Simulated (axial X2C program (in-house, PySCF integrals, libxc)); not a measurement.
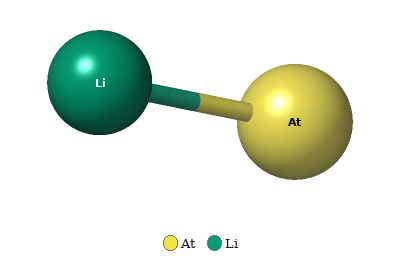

Fig. 1: The molecule at the reference distance of 2.497 Å.

## AtLi: relativistic diatomic calculation

- system: AtLi. The reference is closed-shell AtLi; the roots are vertical excitation energies. The distance is the PBE0 minimum at charge 0.
- method: EOM-EE-CCSD, two-component X2C with atomic mean-field Coulomb and Gaunt terms, At dyall-acv3z, Li dyall-acv3z (cores contracted) (axial X2C program (in-house, PySCF integrals, libxc))

**The input**
```
{"zs": [85, 3], "q": 0, "bas": ["dyall-acv3z", "dyall-acv3z"], "r0": 2.8, "eom": "ee", "thr": -2.0, "nmax": 88}
```

The line is the task of a batch: nuclear charges, charge, bases, a first guess of the distance and further settings. This report covers the levels named above. The log is that of the reference distance 2.497 Å.

The run was one of a batch that the task file lists, launched with:
```bash
python <driver script> task.json out
```

**Output**
```
two-component X2C + atomic mean field  HF
basis functions 215  fitting functions 1110  grid points 5082
iter        total energy     max residual
   1     -22885.890086182     1.16e+00
   2     -22885.918971126     1.24e-02
   3     -22885.919386246     1.53e-02
   4     -22885.919430504     1.95e-03
   5     -22885.919437403     6.11e-04
   6     -22885.919437894     1.40e-04
   7     -22885.919437981     2.07e-05
   8     -22885.919437986     4.84e-06
   9     -22885.919437987     1.98e-06
converged
one-electron -31330.16691216  Coulomb 8829.94795367  exact exchange -416.77060436  xc functional 0.00000000  nuclear repulsion 54.04092462  atomic mean-field constant -22.97079975
correlated 18  virtual 256  natural virtual 84  E(MP2) -0.618776983  MP2 remainder -0.112306575
iter   CCSD correlation   residual
   1     -0.453895707   1.21e-01
   2     -0.466195342   3.07e-02
   3     -0.466800785   8.29e-03
   4     -0.466745018   2.11e-03
   5     -0.466757003   6.95e-04
   6     -0.466760538   2.17e-04
   7     -0.466760464   8.25e-05
   8     -0.466760851   2.89e-05
   9     -0.466760581   1.05e-05
  10     -0.466760571   3.78e-06
(T) -0.008815763407764332  T1 0.0075  D1 0.0192  max T2 0.049
EOM-EE-CCSD roots
2*Omega      energy/Eh   energy/eV  one-particle weight
    0       0.13872263      3.7748      0.961
    0       0.14613758      3.9766      0.952
    0       0.18219440      4.9578      0.960
    0       0.19368939      5.2706      0.954
    0       0.20059644      5.4585      0.959
    2       0.12849558      3.4965      0.954
    2       0.13962318      3.7993      0.960
    2       0.18530272      5.0423      0.958
    2       0.19790495      5.3853      0.961
    4       0.12681647      3.4509      0.957
    4       0.18757283      5.1041      0.956
    4       0.19652286      5.3477      0.962
    6       0.18341256      4.9909      0.960
```

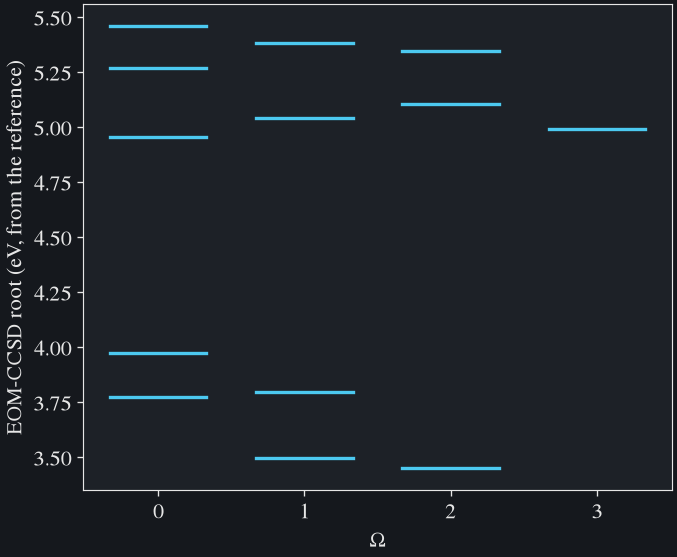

Fig. 2: EOM-CCSD roots by Ω at 2.50 Å. The lowest has Ω = 2 and lies at 3.451 eV, with one-particle weight 0.96.

**Results in brief**

```tsv
quantity	value
outcome	converged
HF energy of the reference AtLi	−22885.91944 hartree
MP2 energy of the reference AtLi	−22886.53821 hartree
CCSD energy of the reference AtLi (with the MP2 share of the virtual spinors left out of the coupled-cluster step)	−22886.49851 hartree
CCSD(T) energy of the reference AtLi	−22886.50732 hartree
T1 diagnostic (spinor form; for a closed shell √2 times the usual value)	0.007
hardware	1 thread of Arm Neoverse V2, 24 GiB of memory available, shared host
wall time	52 s
peak memory	1.1 GiB
```
